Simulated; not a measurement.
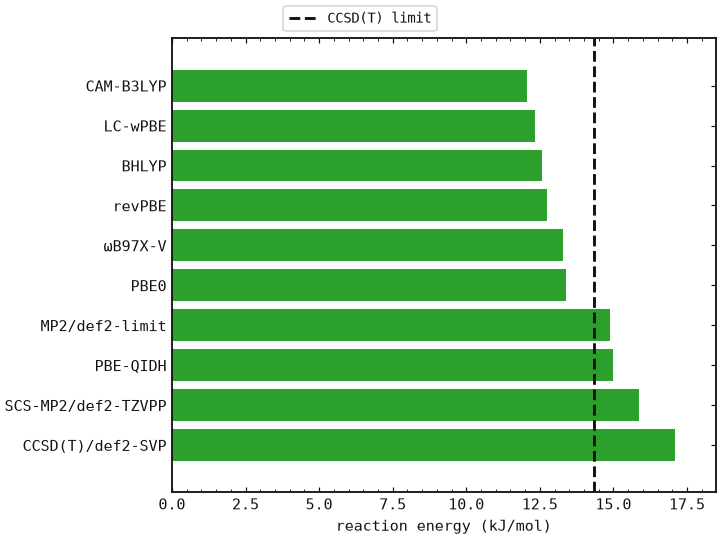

Electronic reaction energy of C₂H₁₀GaNSi (C[SiH](C)[NH][GaH2]) + BNH₄ (BN) → C₂H₁₀BNSi (BN[SiH](C)C) + GaNH₄ ([NH2][GaH2]) (SMILES in brackets) at several levels (functionals in def2-TZVPP unless a basis is named), isolated molecules at PBE0-D4 triple-zeta geometries, minima by their frequencies, no zero-point or thermal terms. The line is frozen-core CCSD(T) at the basis limit (MP2 extrapolated from triple and quadruple zeta, plus CCSD(T) less MP2 in a smaller set). PBE-QIDH holds a correlation term that converges slowly with the basis, so part of the distance to the limit is basis error. No dispersion term is added to CAM-B3LYP, LC-wPBE, BHLYP, revPBE, PBE0 and PBE-QIDH. The distance of SCS-MP2/def2-TZVPP and CCSD(T)/def2-SVP to the limit includes basis error.

> What do zero-point energy and temperature add?

Zero-point change −1.1 kJ/mol; at 298.15 K and 1 bar the CCSD(T) limit plus thermal terms gives an enthalpy of reaction of 12.9 and a free energy of 12.2 kJ/mol (harmonic PBE0-D4 modes, ideal gas).

> Which level comes closest to the line (CCSD(T) limit), and which misses most?

Closest MP2/def2-limit (14.9 kJ/mol), against 14.3 kJ/mol; farthest CCSD(T)/def2-SVP (17.1 kJ/mol).

Known limits of this run: no scalar relativity up to krypton; outer-core shells are correlated without core-valence functions, which makes the correlated values less sure; one conformer of each flexible molecule.
